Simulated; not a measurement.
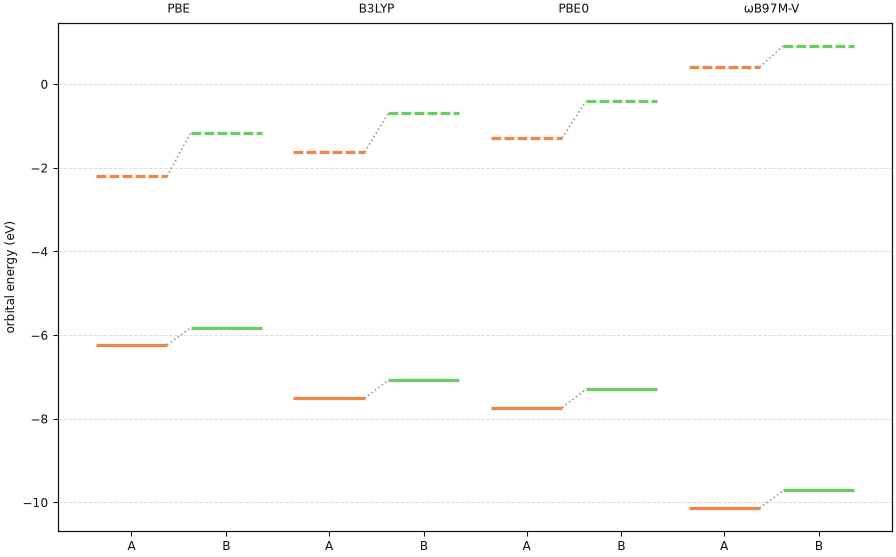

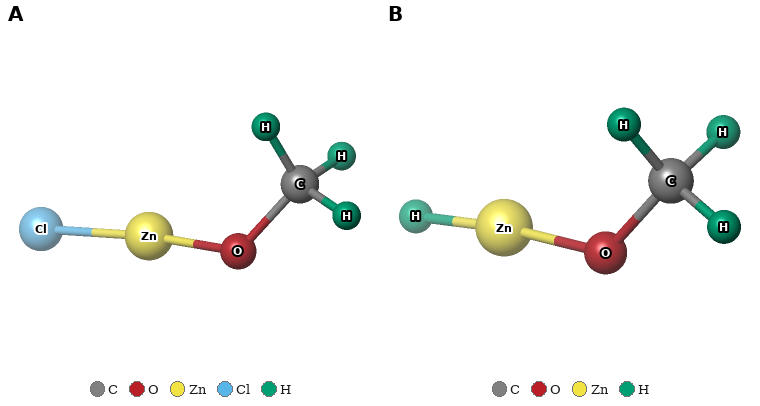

One change: A, CH₃ClOZn (SMILES C[O][Zn][Cl]), becomes B, CH₄OZn (SMILES C[O][ZnH]). Cl on Zn is replaced by H. HOMO (solid) and LUMO (dashed) computed in def2-TZVPP at PBE0-D4/def2-TZVP geometries, both minima by their frequencies, gas phase. Empty levels above zero depend strongly on the basis.

Q: What does the change do to HOMO and LUMO?

A: PBE: the HOMO rises by 0.40 eV, the LUMO rises by 1.05 eV, and the separation goes from 4.02 to 4.67 eV. B3LYP: the HOMO rises by 0.43 eV, the LUMO rises by 0.92 eV, and the separation goes from 5.89 to 6.38 eV. PBE0: the HOMO rises by 0.44 eV, the LUMO rises by 0.88 eV, and the separation goes from 6.44 to 6.89 eV. ωB97M-V: the HOMO rises by 0.42 eV, the LUMO rises by 0.51 eV, and the separation goes from 10.54 to 10.63 eV.

Q: Do the functionals agree on the effect?

A: They agree on the direction for both levels; the HOMO shift lies between 0.40 and 0.44 eV and the LUMO shift between 0.51 and 1.05 eV, while the separations themselves differ by up to 6.5 eV between functionals.

Note: one conformer of each flexible molecule.
